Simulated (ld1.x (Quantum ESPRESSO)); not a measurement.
# Pseudopotential generation for zirconium: TM, PBE

Aim: build the potential from the settings below, then test how well it stands in for the atom: other configurations, scattering, ghost states and the plane-wave cutoff that it needs.

Program: ld1.x (Quantum ESPRESSO) 7.5. Reference atom: PBE, scalar-relativistic, spherical and spin-unpolarised. All values are calculated.

**1. The design**

Typed settings, in words:

| Item | Value |
| --- | --- |
| element | zirconium (Zr, Z = 40) |
| type | norm-conserving Troullier–Martins (Kleinman–Bylander form) |
| frozen core | [Ar] 3d10 |
| valence charge | 12 |
| reference configuration | 4s2 4p6 4d2 5s2 5p0 |
| partial waves | 4s (bound): rc 2.06 bohr; 4d (bound): rc 1.72 bohr; 4p (bound): rc 1.48 bohr |
| occupied shells without a wave | 5s |
| local potential | the p channel |
| core correction | Bessel-smoothed model core inside 0.70 bohr |

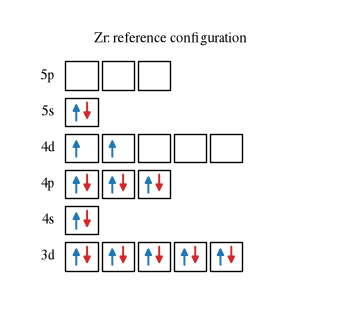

The outer shells as boxes. The arrows follow Hund's rule for the drawing; the calculation itself is spin-unpolarised.

The nodes and maxima of the atom's own shells, from an earlier all-electron run, set the scale for the radii.

All-electron outer shells of the reference configuration (PBE, scalar-relativistic, ld1.x):

```json
{"shell": "3p", "level (eV)": "-317.66", "outermost node (bohr)": "0.18", "outermost maximum (bohr)": "0.40"}
{"shell": "3d", "level (eV)": "-174.71", "outermost node (bohr)": "–", "outermost maximum (bohr)": "0.35"}
{"shell": "4s", "level (eV)": "-54.50", "outermost node (bohr)": "0.55", "outermost maximum (bohr)": "1.08"}
{"shell": "4p", "level (eV)": "-32.46", "outermost node (bohr)": "0.56", "outermost maximum (bohr)": "1.17"}
{"shell": "5s", "level (eV)": "-4.44", "outermost node (bohr)": "1.47", "outermost maximum (bohr)": "3.15"}
{"shell": "4d", "level (eV)": "-3.60", "outermost node (bohr)": "0.58", "outermost maximum (bohr)": "1.59"}
{"shell": "5p", "level (eV)": "-1.47", "outermost node (bohr)": "1.70", "outermost maximum (bohr)": "4.15"}
```

**2. The generation run**

Input file Zr.in:

```
 &input
   title='Zr', zed=40., rel=1, dft='PBE', iswitch=3,
   config='[Kr] 4d2 5s2 5p0',
   nld=3, rlderiv=2.25, eminld=-6.0, emaxld=5.0, deld=0.02
 /
 &inputp
   pseudotype=2, tm=.true., lloc=1,
   nlcc=.true., new_core_ps=.true., rcore=0.70,
   file_pseudopw='Zr.UPF', file_wfcaegen='ae.wfc', file_wfcncgen='nc.wfc', file_beta='beta', file_chi='chi'
 /
3
4S  1  0   2.00   0.00  2.06  2.06  0.0
4D  3  2   2.00   0.00  1.72  1.72  0.0
4P  2  1   6.00   0.00  1.48  1.48  0.0
 &test
   configts(1)='4s2 4p6 4d2 5s2 5p0'
 /
```

Launch:

```console
$ ld1.x < Zr.in > Zr.out
```

What the program wrote to Zr.out (without the banner and most projector matrices):

```text
     Program LD1 v.7.5
     --------------------------- All-electron run ----------------------------

     Zr
     scalar relativistic calculation

     atomic number is 40.00
     dft =PBE   lsd =0 sic =0 latt =0  beta=0.20 tr2=1.0E-14
     Exchange-correlation= PBE
                           (   1   4   3   4   0   0   0)
     mesh =1225 r(mesh) = 100.59681 a.u. xmin = -7.00 dx = 0.01250
     1 Ry =  13.60569312 eV, c = 137.03599908

     n l     nl                  e(Ry)          e(Ha)          e(eV)
     1 0     1S 1( 2.00)     -1310.1237      -655.0619    -17825.1411
     2 0     2S 1( 2.00)      -181.5303       -90.7651     -2469.8452
     2 1     2P 1( 6.00)      -161.8775       -80.9388     -2202.4559
     3 0     3S 1( 2.00)       -29.7501       -14.8750      -404.7707
     3 1     3P 1( 6.00)       -23.3474       -11.6737      -317.6579
     4 0     4S 1( 2.00)        -4.0060        -2.0030       -54.5045
     4 1     4P 1( 6.00)        -2.3859        -1.1929       -32.4614
     3 2     3D 1(10.00)       -12.8408        -6.4204      -174.7080
     4 2     4D 1( 2.00)        -0.2645        -0.1323        -3.5989
     5 0     5S 1( 2.00)        -0.3263        -0.1631        -4.4392
     5 1     5P 1( 0.00)        -0.1080        -0.0540        -1.4693

     final scf error:  3.8E-15 reached in  25 iterations

     Etot =   -7197.066779 Ry,   -3598.533389 Ha,  -97921.081979 eV

     Ekin =    7400.180090 Ry,    3700.090045 Ha,  100684.579354 eV
     Encl =  -17329.433663 Ry,   -8664.716831 Ha, -235778.956414 eV
     Eh   =    2959.970718 Ry,    1479.985359 Ha,   40272.453242 eV
     Exc  =    -227.783923 Ry,    -113.891962 Ha,   -3099.158161 eV

     normalization and overlap integrals

     s(1S/1S) =  1.000000  <r> =   0.0371  <r2> =    0.0019  r(max) =   0.0241
     s(2S/2S) =  1.000000  <r> =   0.1626  <r2> =    0.0312  r(max) =   0.1368
     s(2P/2P) =  1.000000  <r> =   0.1417  <r2> =    0.0245  r(max) =   0.1093
     s(3S/3S) =  1.000000  <r> =   0.4585  <r2> =    0.2410  r(max) =   0.4060
     s(3P/3P) =  1.000000  <r> =   0.4621  <r2> =    0.2489  r(max) =   0.4010
     s(4S/4S) =  1.000000  <r> =   1.2129  <r2> =    1.6687  r(max) =   1.0764
     s(4P/4P) =  1.000000  <r> =   1.3687  <r2> =    2.1516  r(max) =   1.1748
     s(3D/3D) =  1.000000  <r> =   0.4525  <r2> =    0.2477  r(max) =   0.3495
     s(4D/4D) =  1.000000  <r> =   2.2977  <r2> =    6.6283  r(max) =   1.5859
     s(5S/5S) =  1.000000  <r> =   3.7281  <r2> =   15.8828  r(max) =   3.1538
     s(5P/5P) =  1.000000  <r> =   5.1644  <r2> =   31.0604  r(max) =   4.1521

     ------------------------ End of All-electron run ------------------------

     --------------------- Generating NC pseudopotential ---------------------

      Generating local pot.: lloc=1, matching radius rcloc =   1.4800

      Computing core charge for nlcc:

       r > 0.70 : true rho core
      Core charge pseudized with two Bessel functions
      Integrated core pseudo-charge :  20.38

      Wfc   4S  rcut= 2.036  Using Troullier-Martins method

      Wfc   4D  rcut= 1.709  Using Troullier-Martins method

     ------------------- End of pseudopotential generation -------------------

     [... the all-electron block is printed once more ...]


     Computing logarithmic derivative in   2.23645

       Warning: n=1, l=0 expected 0 nodes, found 1
       Setting wfc to zero for this iteration
       (This warning will only be printed once per wavefunction)

     Computing logarithmic derivative in   2.23645
     Computing the partial wave expansion
     R is outside the sphere for l=    0 j= 0.00
       no projector for channel:   1
     R is outside the sphere for l=    2 j= 0.00

     ---------------------- Testing the pseudopotential ----------------------

     Zr
     scalar relativistic calculation

     atomic number is 40.00   valence charge is 12.00
     dft =PBE   lsd =0 sic =0 latt =0  beta=0.20 tr2=1.0E-14
     mesh =1225 r(mesh) = 100.59681 xmin = -7.00 dx = 0.01250

     n l     nl             e AE (Ry)        e PS (Ry)    De AE-PS (Ry)
     1 0     4S   1( 2.00)       -4.00601       -4.00601       -0.00000
     2 1     4P   1( 6.00)       -2.38587       -2.38589        0.00002
     3 2     4D   1( 2.00)       -0.26451       -0.26451       -0.00001
     2 0     5S   1( 2.00)       -0.32628       -0.35872        0.03245  !
     3 1     5P   1( 0.00)       -0.10799       -0.10885        0.00086

     eps = 4.2E-15  iter = 19

     Etot =   -7197.066779 Ry,   -3598.533389 Ha,  -97921.081979 eV
     Etotps =  -168.163137 Ry,     -84.081569 Ha,   -2287.976043 eV

     Ekin =      27.751660 Ry,      13.875830 Ha,     377.580569 eV
     Encl =    -184.615764 Ry,     -92.307882 Ha,   -2511.825436 eV
     Ehrt =      74.803465 Ry,      37.401733 Ha,    1017.752996 eV
     Ecxc =     -86.933290 Ry,     -43.466645 Ha,   -1182.787661 eV
     (Ecc =     -72.468178 Ry,     -36.234089 Ha,    -985.979790 eV)
     Epseu=       0.830791 Ry,       0.415396 Ha,      11.303490 eV

     ---------------------- End of pseudopotential test ----------------------
```

It took 1.7 s on 1 thread, shared host. (Generation and the later configuration tests together.)

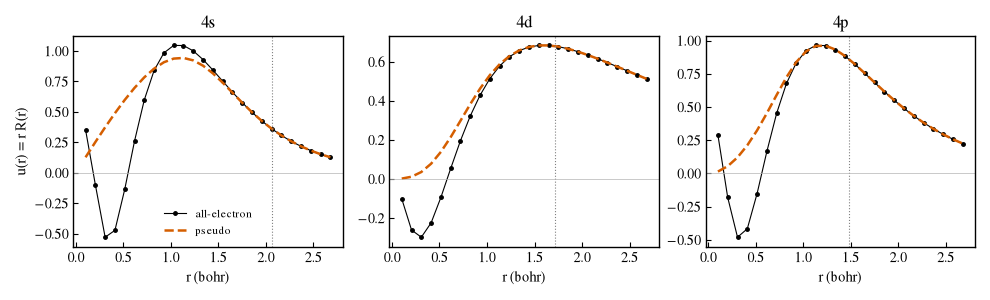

Bound waves of the atom and their pseudo partners (4s, 4d, 4p), with the matching radii dotted. The curves join 26 sampled radii, too few to resolve the innermost nodes.

[end of part 1 of 2]
